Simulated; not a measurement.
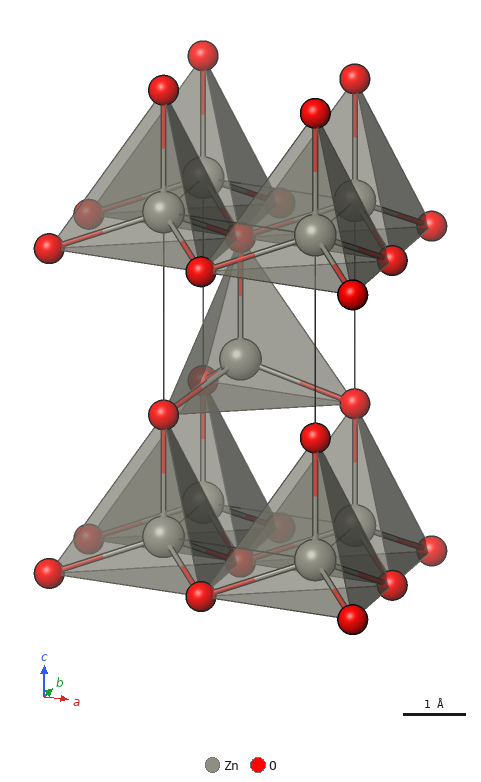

*The input geometry (polyhedral view of the cell of the calculation, seen slightly off an axis; polyhedra are completed across the faces of the cell).*

## ZnO: single-point calculation

ZnO (P6₃mc, 4 atoms in the cell), computed with DFT r2SCAN, scalar-relativistic, plane waves, PAW, no spin polarisation.

The structure was built on a prototype by a generator; it need not be a known phase.

Log
```
Engine: dft, x86_64-unknown-linux-gnu
Pseudopotentials: kind: paw
Pseudopotential: Zn, paw, valence charge 12, recommended cutoff 500 eV (meta_gga), Zn.paw
Pseudopotential: O, paw, valence charge 6, recommended cutoff 500 eV (meta_gga), O.paw
Functional definition: r2SCAN
  parameter k0 = 0.174
  parameter k1 = 0.065
  parameter a1 = 4.9479
  exchange = r2scan_x(k0 = k0, k1 = k1, a1 = a1)
  correlation = r2scan_c
Crystal: 4 atoms, lattice volume = 49.594 Å³
Basis set: ecut = 500 eV, 1237 PW (Γ), exchange–correlation on 96×96×160 points (64 copies of the dense FFT grid, shifted against one another)
Bands: 22, of which v1, the nominal top of the filled ones, is band 18 counted from 1 (17 counted from 0)
Symmetry: 12 space group operations
Space group: P63mc (ITA 186), of the structure as read, at distance tolerance 3.7e-5 Å
k-points: 21 of 144 (time reversal used)
Non-local potential: Zn, projectors of the file, l = 0: 2, l = 1: 2, l = 2: 3, l = 3: 1
Non-local potential: O, projectors of the file, l = 0: 2, l = 1: 2, l = 2: 1
PAW form: soft (Blöchl's): semilocal exchange-correlation on the pseudo side does not see the compensation charge
PAW frozen core: Zn, regenerated for the run's functional (the file was generated under x = pbe(κ = 0.804, μ = 0.2195149727645171), c = pbe(β = 0.06672455060314922))
PAW frozen core: O, regenerated for the run's functional (the file was generated under x = pbe(κ = 0.804, μ = 0.2195149727645171), c = pbe(β = 0.06672455060314922))
PAW one-centre angular grid: Zn, 590 points (default); XC on 261 of its mesh's 2673 points in the sphere
PAW one-centre angular grid: O, 302 points (default); XC on 160 Gauss nodes
Initial density: superposition of atomic densities (neutral atoms: chi_scale 0, normalization atom), corrected by the library's trained network
Initial wavefunctions: pseudopotential atomic-orbital guess
Functional: x = r2scan, c = r2scan; τ floored in thin density (d = 2e-4 eV/Å³)
SCF iter   1: F=—  HF=-7789.782755 eV  |F-HF|=—  |Δ(HF+E_count)|=         —  Δρ=1.97e-2  dr2=9.40e-2  dr2_τ=8.85e-2  ethr=1.77e-3  ⟨swp⟩=5.4  Hψ=2040  notcnv=0
preconditioner: auto → Resta (q_TF=auto, 2.586 Å⁻¹)  ε∞=6.6  [insulator: Δε(μ)=1.285 eV  Ē_g=13.375 eV  σ=0.100 eV  W_gap=1.00  n_scr=22 (ndim 8)  ℏωp=31.6 eV  f_vac=0.041  D(μ)=0.00/eV (n_scr^D=0)  ε∞_Penn≈6.6]
SCF iter   2: F=—  HF=-7789.801865 eV  |F-HF|=—  |Δ(HF+E_count)|=   1.91e-2  Δρ=4.79e-3  dr2=9.09e-3  dr2_τ=6.76e-4  ethr=2.61e-4  ⟨swp⟩=2.0  Hψ=1051  notcnv=0
SCF iter   3: F=—  HF=-7789.799393 eV  |F-HF|=—  |Δ(HF+E_count)|=   2.47e-3  Δρ=4.64e-3  dr2=5.27e-3  dr2_τ=2.13e-4  ethr=2.53e-5  ⟨swp⟩=2.0  Hψ=806  notcnv=0
SCF iter   4: F=—  HF=-7789.798242 eV  |F-HF|=—  |Δ(HF+E_count)|=   1.15e-3  Δρ=5.17e-4  dr2=1.22e-4  dr2_τ=3.13e-5  ethr=1.46e-5  ⟨swp⟩=2.0  Hψ=781  notcnv=0
SCF iter   5: F=—  HF=-7789.798312 eV  |F-HF|=—  |Δ(HF+E_count)|=   7.02e-5  Δρ=3.00e-4  dr2=2.54e-5  dr2_τ=2.37e-6  ethr=3.39e-7  ⟨swp⟩=2.9  Hψ=955  notcnv=0
SCF iter   6: F=—  HF=-7789.798337 eV  |F-HF|=—  |Δ(HF+E_count)|=   2.42e-5  Δρ=5.85e-5  dr2=2.44e-6  dr2_τ=5.62e-8  ethr=7.05e-8  ⟨swp⟩=2.4  Hψ=858  notcnv=0
SCF iter   7: F=—  HF=-7789.798337 eV  |F-HF|=—  |Δ(HF+E_count)|=   2.01e-9  Δρ=1.91e-5  dr2=1.49e-7  dr2_τ=1.23e-8  ethr=6.77e-9  ⟨swp⟩=2.2  Hψ=777  notcnv=0
SCF iter   8: F=-7789.798337 eV  HF=-7789.798337 eV  |F-HF|=4.34e-8  |Δ(HF+E_count)|=   2.84e-8  Δρ=1.06e-5  dr2=5.88e-8  dr2_τ=4.32e-9  ethr=2.78e-10  ⟨swp⟩=5.6  Hψ=2134  notcnv=0
SCF 1 converged in 8 iterations: F = -7789.798337 eV  dr2 = 5.88e-8
  greatest PAW one-centre occupation: 0.987 electrons in one spin orbital (limit 2), on the Zn atom at site 2 (counted from 0), in its partial waves of l = 2
SCF converged after 8 iterations
Free energy (F): -7789.798337 eV
Harris-Foulkes:  -7789.798337 eV  (|F-HF|=4.34e-8)
Internal energy: -7789.798337 eV  (E = F + TS)
E sigma→0 (E₀):  -7789.798337 eV
Fermi energy:    6.831808 eV
--- Per-component energies (eV) ---
  E_band       = 29.346863
  E_kinetic    = 610.106762
  E_local      = -4078.289254  (includes V_loc(G=0)·N_el)
  E_nonlocal   = 1342.324614
  E_hartree    = 1680.272890
  E_xc         = -391.631962
  E_vxc        = -314.267871  (∫ρ·V_xc dr)
  E_paw        = -4029.269348  (= ΣΔE_a)
  E_vpaw       = -910.205254  (= ΣTr[D̂ρ^β])
  E_aug_tail   = 0.001861  (compensation charges beyond the density's cutoff)
  E_vtau       = 19.139569  (kinetic-family band-sum trace: ∫τ·v_τ [+ j·A + Jᵃ·Aᵃ] dr)
  E_ewald      = -2922.884780
  E_core_change = -0.429119  (= ΣΔE_core)
  E_smearing   = -0.000000  (= −TS)
  E_closure    = 0.000000  (closes the sum)
  Σ components = -7789.798337   (vs F -7789.798337, Δ=0.00e0)
--- Forces (eV/Å), atoms counted from 1 ---
  atom   1  Zn     0.00000000    -0.00000000    -0.04803986
  atom   2  O      0.00000000     0.00000000     0.04795536
  atom   3  Zn     0.00000000     0.00000000    -0.04803986
  atom   4  O      0.00000000    -0.00000000     0.04795536
  max |Σ_I F_I| component: 1.69e-4 eV/Å
--- Stress (GPa, compression-positive) ---
       -6.225550       0.000000       0.000000
        0.000000      -6.225550       0.000000
       -0.000000       0.000000      -7.292582
  P = ⅓ Tr σ = -6.5812 GPa (-65.812 kbar)
--- Band table (eV; the first three rows and the last of 21) ---
  k-point 0: bands = ["-12.4863", "-11.8726", "0.6252", "0.6371", "0.6371", "0.8378", "0.8387", "0.8387", "1.7390", "1.7390", "1.9196", "1.9196", "2.1701", "5.4918", "5.4918", "6.1724", "6.2558", "6.2558", "7.4019", "12.0117", "14.8002", "19.8908"]
  k-point 1: bands = ["-12.4001", "-11.9662", "0.5502", "0.5991", "0.6565", "0.6565", "0.7979", "0.7979", "1.7733", "1.7733", "1.9021", "1.9021", "2.8153", "5.2578", "5.6061", "5.6061", "6.1464", "6.1464", "8.4820", "11.4055", "15.3608", "19.0002"]
  k-point 2: bands = ["-12.1869", "-12.1869", "0.4629", "0.4629", "0.7168", "0.7168", "0.7168", "0.7168", "1.8458", "1.8458", "1.8458", "1.8458", "4.0052", "4.0052", "5.8787", "5.8787", "5.8787", "5.8787", "10.0504", "10.0504", "16.8200", "16.8200"]
  k-point 20: bands = ["-11.7348", "-11.7348", "0.7006", "0.7006", "0.8497", "0.8497", "1.4041", "1.4041", "1.7426", "1.7426", "2.2039", "2.2039", "2.6008", "2.6008", "3.6947", "3.6947", "5.0064", "5.0064", "14.6475", "14.6475", "14.6795", "14.6795"]
```

This output came from the following input.

The input
```yaml
crystal:
  lattice:
    - [3.273197, 0.0, 0.0]
    - [-1.636599, 2.834672, 0.0]
    - [0.0, 0.0, 5.345109]
  atoms:
    - { symbol: Zn, position: [0.0, 0.0, 0.0] }
    - { symbol: O, position: [0.0, 0.0, 0.375] }
    - { symbol: Zn, position: [0.33333333, 0.66666667, 0.5] }
    - { symbol: O, position: [0.33333333, 0.66666667, 0.875] }
basis:
  ecutwfc: 500
kpoints:
  mp_grid: { grid: [6, 6, 4] }
hamiltonian:
  xc: r2scan
scf:
  occupations: { method: gaussian, width: 0.1 }
output:
  forces: true
  stress: true
  eigenvalues: true
```

Run as:
```bash
dft run input.yaml --threads 1 --pin off --max-ram 2560MiB --backend cpu --events-out ev --progress --plain --runs-dir out
```

Summary

```json
{"quantity": "outcome", "value": "converged"}
{"quantity": "space group (tolerance 0.01 Å)", "value": "P6₃mc (186)"}
{"quantity": "electrons treated", "value": "36"}
{"quantity": "free energy", "value": "−7789.7983 eV"}
{"quantity": "Fermi energy", "value": "6.832 eV"}
{"quantity": "gap on the k-point mesh", "value": "1.15 eV"}
{"quantity": "pressure", "value": "−6.58 GPa"}
{"quantity": "largest force (length of the vector)", "value": "0.048 eV/Å"}
{"quantity": "hardware", "value": "1 thread of Intel Xeon @ 2.70GHz, 189 GiB of memory available, shared host"}
{"quantity": "wall time", "value": "4.8 s"}
{"quantity": "peak memory", "value": "0.44 GiB"}
```

The cell is under a tension of 6.6 GPa at this level, so it is not at its equilibrium volume.
